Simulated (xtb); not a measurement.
# C5H4O2 (2-furaldehyde) at GFN-FF

Aim: the energy change on altering one bond length of C5H4O2 (2-furaldehyde) at GFN-FF, from 2 runs. 

The results are computed with xtb 6.7.1 later snapshot.

9 further runs of the same task are left out: 9 set aside as unsound or not needed.

### Step 1. The structure to begin with

The species is C5H4O2 (11 atoms), meant as a singlet with charge 0. As SMILES, `O=Cc1ccco1`. The shape is that of a GFN2-xTB optimisation. This is one conformer, not always the lowest.

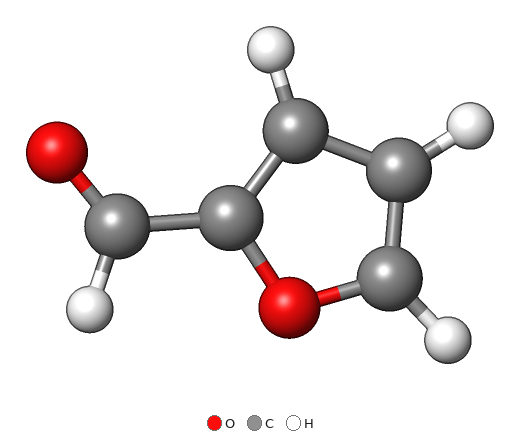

The structure, seen from a chosen angle (oxygen red, carbon grey, hydrogen white).

### Step 2. Energy and gradient at GFN-FF

struc.xyz reads:

```xyz
11

O      0.37119000    -1.64223000     2.36632000
C      0.06513000    -1.66990000     1.19981000
C      0.00844000    -0.51837000     0.32537000
C      0.26487000     0.81735000     0.55894000
C      0.04574000     1.47928000    -0.66126000
C     -0.32595000     0.50816000    -1.55039000
O     -0.35236000    -0.69002000    -0.97091000
H     -0.20593000    -2.61274000     0.68787000
H      0.56835000     1.24217000     1.49344000
H      0.14765000     2.52629000    -0.85938000
H     -0.58714000     0.56000000    -2.58981000
```

Started as:

```console
$ xtb struc.xyz --grad -c 0 --gff -P 1 | tee out.txt
```

The log of the run, cut to the lines that bear on the results:

```text
* xtb version 6.7.1
[...]
         ::                     SUMMARY                     ::
         :::::::::::::::::::::::::::::::::::::::::::::::::::::
         :: total energy              -2.174029977538 Eh    ::
         :: gradient norm              0.037497050499 Eh/a0 ::
         ::.................................................::
         :: bond energy               -2.237635608589 Eh    ::
         :: angle energy               0.008447229785 Eh    ::
         :: torsion energy             0.000000091086 Eh    ::
         :: repulsion energy           0.162930578254 Eh    ::
         :: electrostat energy        -0.104811195274 Eh    ::
         :: dispersion energy         -0.005307186496 Eh    ::
         :: HB energy                 -0.000001062555 Eh    ::
         :: XB energy                  0.000000000000 Eh    ::
         :: bonded atm energy          0.002347176251 Eh    ::
         :: external energy            0.000000000000 Eh    ::
         :: add. restraining           0.000000000000 Eh    ::
         :: total charge               0.000000000000 e     ::
[...]
molecular dipole:
                 x           y           z       tot (Debye)
 q only:       -0.111       1.277      -1.152       4.382
           -------------------------------------------------
          | TOTAL ENERGY               -2.174029977538 Eh   |
          | GRADIENT NORM               0.037497050499 Eh/α |
           -------------------------------------------------
########################################################################
[WARNING] Runtime exception occurred
-1- gfnff_setup: Could not read topology file.
########################################################################
[...]
```

Standard error:

```text
normal termination of xtb
```

Run time: 0.009 s. Hardware: 1 thread of Arm Neoverse V2, shared host.

### Step 3. The distorted shape, same level

input.xyz reads:

```xyz
11
C5H4O2
O      0.355905    -1.799262     2.396034
C      0.049845    -1.826932     1.229524
C     -0.006845    -0.675402     0.355084
C      0.249585     0.660318     0.588654
C      0.030455     1.322248    -0.631546
C     -0.341235     0.351128    -1.520676
O     -0.367645    -0.847052    -0.941196
H     -0.221215    -2.769772     0.717584
H      0.553065     1.085138     1.523154
H      0.147650     2.526290    -0.859380
H     -0.602425     0.402968    -2.560096
```

Started as:

```console
$ xtb input.xyz --gfnff --grad -c 0 --uhf 0 --parallel 1 > input.out 2> xtb.err
```

The log of the run, cut to the lines that bear on the results:

```text
* xtb version 6.7.1
[...]
         ::                     SUMMARY                     ::
         :::::::::::::::::::::::::::::::::::::::::::::::::::::
         :: total energy              -2.161106520637 Eh    ::
         :: gradient norm              0.123197574430 Eh/a0 ::
         ::.................................................::
         :: bond energy               -2.217481222888 Eh    ::
         :: angle energy               0.008088947006 Eh    ::
         :: torsion energy             0.000000089712 Eh    ::
         :: repulsion energy           0.156040690375 Eh    ::
         :: electrostat energy        -0.104773779237 Eh    ::
         :: dispersion energy         -0.005292348515 Eh    ::
         :: HB energy                 -0.000001062555 Eh    ::
         :: XB energy                  0.000000000000 Eh    ::
         :: bonded atm energy          0.002312165465 Eh    ::
         :: external energy            0.000000000000 Eh    ::
         :: add. restraining           0.000000000000 Eh    ::
         :: total charge              -0.000000000000 e     ::
[...]
molecular dipole:
                 x           y           z       tot (Debye)
 q only:       -0.109       1.302      -1.159       4.440
           -------------------------------------------------
          | TOTAL ENERGY               -2.161106520637 Eh   |
          | GRADIENT NORM               0.123197574430 Eh/α |
           -------------------------------------------------
########################################################################
[WARNING] Runtime exception occurred
-1- gfnff_setup: Could not read topology file.
########################################################################
[...]
```

Standard error:

```text
normal termination of xtb
```

Wall time 0.009 s (1 thread of Arm Neoverse V2, shared host).

### Step 4. Outcome

At GFN-FF:

```
                                                          quantity          value
                       first shape: steric energy (arbitrary zero)    -2.17403 Eh
                  first shape: dipole moment (from atomic charges)         4.38 D
                                    first shape: dispersion energy  -13.93 kJ/mol
                             first shape: largest force on an atom     0.935 eV/Å
                   distorted shape: steric energy (arbitrary zero)    -2.16111 Eh
              distorted shape: dipole moment (from atomic charges)         4.44 D
                                distorted shape: dispersion energy  -13.90 kJ/mol
                         distorted shape: largest force on an atom     4.454 eV/Å
energy change with the C5–H10 bond stretched from 1.070 to 1.231 Å       0.352 eV
```

**Reading.** With the C5–H10 bond stretched from 1.070 to 1.231 Å the energy rises by 0.35 eV (8.1 kcal/mol). The first shape isn't relaxed at this level, so the change isn't measured from a minimum. The largest force (first shape) is 0.94 eV/Å: the shape isn't a stationary point for this species at this level.
